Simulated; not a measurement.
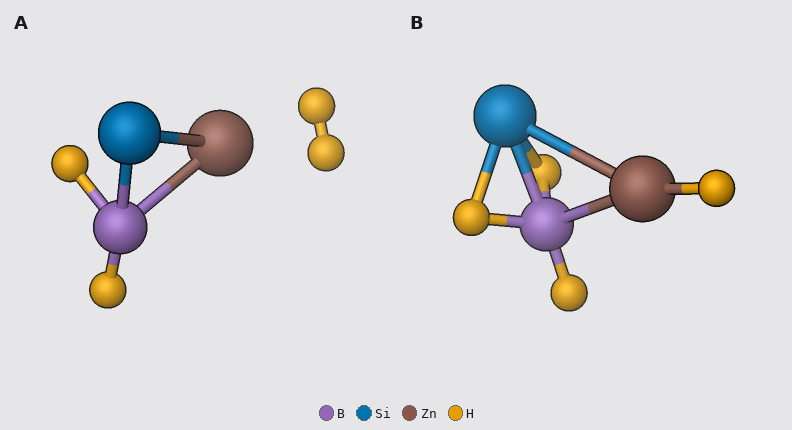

2 stationary structures of one formula. Charge +1, singlet. Geometries: PBE0-D4/def2-TZVP. Electronic energies: B3LYP-D4/def2-TZVPP, without zero-point energy. No frequency run is at hand to confirm each as a minimum. Each is one conformer, not always the lowest.

Question: Rank them by energy, lowest first.

Answer: B is lowest (Cs); A lies 19.3 kcal/mol above it.

Run times: of two timed runs behind this (B3LYP-D4/def2-TZVPP), the shorter took 3.3 s of wall time and the longer 3.6 s, on 2 threads of Arm Neoverse V2. Shared hosts; development build.
